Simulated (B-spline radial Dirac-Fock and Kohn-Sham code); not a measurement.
Mendelevium in charge state +2 (Md²⁺) ([Rn] 5f13). Level of theory: independent-particle rates on relativistic LDA orbitals of the hole state (multipoles to L = 3), energies from Dirac–Fock ΔSCF; calculated with a B-spline radial atomic code. Widths ruled by Coster–Kronig decay come out up to twice the measured ones in this model.

What should this plot look like? X-ray emission lines that fill an M2 (3p1/2) hole, as sticks, on a logarithmic intensity axis. Multiplet splitting by the open shell is left out.

The strongest line is M2-N4 at 5.8991 keV with 44.4 % of the photons, then M2-M4 at 2.1174 keV (27 %), M2-O4 at 6.8483 keV (13 %), M2-N1 at 4.9790 keV (10 %), M2-O1 at 6.5337 keV (2.9 %). The hole has a width of 16.9 eV and a fluorescence yield of 0.0129.

Here it is:

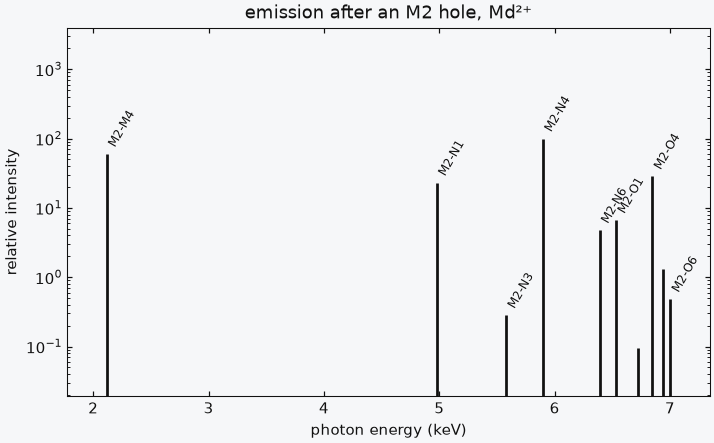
